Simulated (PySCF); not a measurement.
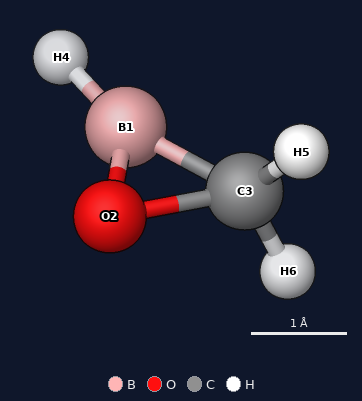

**Figure 1.** The input geometry (ball-and-stick view, seen at a tilt; atoms are numbered from 1 in the order of the input). Bond lengths as drawn: B–C 1.51 Å, B–H 1.18 Å, B–O 1.33 Å, C–H 1.09 Å and C–O 1.50 Å.

## Frequency calculation, with input and output: CH$_{3}$BO

- system: CH$_{3}$BO
- method: RKS PBE0-D4/def2-TZVP, density fitting (PySCF 2.14.0)

The geometry comes from this level: PBE0-D4/def2-TZVP.

## Input file
```python
import json, numpy as np
from pyscf import gto, scf, dft, mp, cc
EV, BOHR = 27.211386245988, 0.529177210903
mol = gto.M(atom="""
B -0.367199 -0.585272 0.812513
O -0.722842 0.480988 1.517682
C -0.059824 0.760982 0.201855
H -0.424533 -1.761466 0.926932
H -0.726300 1.243757 -0.506869
H 0.906143 1.244174 0.315751
""", basis="def2-tzvp", charge=0, spin=0, max_memory=8670, verbose=0)
def mean_field(mol, dm=None):
    mf = dft.RKS(mol, xc="pbe0").density_fit()
    mf.conv_tol = 1e-9; mf.grids.level = 4
    mf.kernel(dm0=dm)
    if not mf.converged: mf = mf.newton().run(mf.mo_coeff, mf.mo_occ)
    assert mf.converged
    return mf
def d4(mol):
    from pyscf.dispersion.dftd4 import DFTD4Dispersion
    real = gto.M(atom=[(mol.atom_pure_symbol(i), mol.atom_coord(i)) for i in range(6)], unit='B', charge=mol.charge, spin=None, basis='def2-svp', verbose=0)
    r = DFTD4Dispersion(real, xc="pbe0", atm=True).get_dispersion(grad=True); return r["energy"], r["gradient"]
def energy_and_gradient(mol, dm=None):
    mf = mean_field(mol, dm); e, g = d4(mol)
    return mf, (mf.e_tot + e) * EV, (mf.nuc_grad_method().kernel()[:6] + g) * EV / BOHR
out = {}
from pyscf.hessian import thermo
mf = mean_field(mol); n = mol.natm; h = mf.Hessian().kernel(); x0 = mol.atom_coords()
for i in range(n):
    for a in range(3):
        g = []
        for s in (1, -1):
            x = x0.copy(); x[i, a] += s * 0.005; g.append(d4(mol.set_geom_(x, unit='B', inplace=False))[1])
        h[i, :, a, :] += (g[0] - g[1]) / 0.01
for i in range(n): h[i, i] -= h[i].sum(0)  # translational sum rule: the analytic Hessian lacks the grid's response
w = thermo.harmonic_analysis(mol, h, imaginary_freq=False)['freq_wavenumber']; r = w[w > 0] * 1.239842e-4; T = [298.15, 498.15, 698.15, 898.15]
print("Vibrations: " + " ".join(f"{a:.2f}" for a in w) + f" cm⁻¹, zero-point energy {r.sum() / 2:.6f} eV")
A = [r.sum() / 2 + 8.617333e-5 * t * np.log(1 - np.exp(-r / 8.617333e-5 / t)).sum() for t in T]
out.update(energy=(mf.e_tot + d4(mol)[0]) * EV, converged=True, hessian=(h.transpose(0, 2, 1, 3).reshape(3 * n, -1) * EV / BOHR**2).round(5).tolist(), temperatures=T, free_energy=A)
out['s2'] = mf.spin_square()[0]; out['nelec'] = mol.nelec
print(f"Total energy {out['energy']:.6f} eV, <S^2> {out['s2']:.4f}")
json.dump(out, open("out.json", "w"), default=float)
```

Hardware: 4 threads of Intel Xeon @ 2.70GHz, 180 GiB of memory available, shared host.

Run as:
```bash
OMP_NUM_THREADS=4 python run.py
```

## Log
```
Vibrations: 696.58 735.10 875.76 942.18 1009.71 1103.52 1207.98 1403.14 1511.78 2752.35 3119.46 3203.03 cm⁻¹, zero-point energy 1.150610 eV
Total energy -3805.596173 eV, <S^2> 0.0000
```

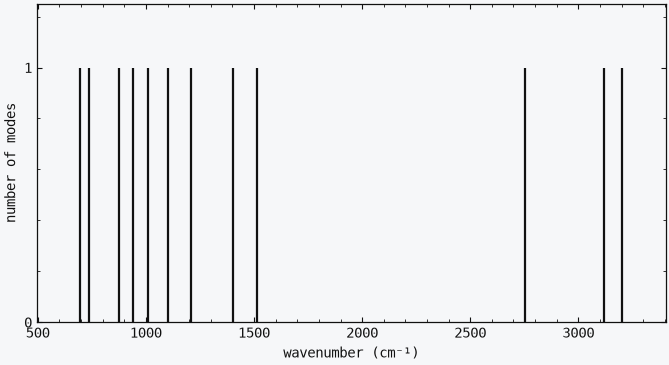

**Figure 2.** Harmonic vibrational wavenumbers from the force constants; neighbouring modes closer than 11 cm⁻¹ are counted in one stick. 12 modes from 697 to 3203 cm⁻¹, none imaginary.

## Results in brief

- outcome: converged
- total energy: −3805.5962 eV
- wall time: 72 s (CPU time 3.9 min)
- peak memory: 1.5 GiB
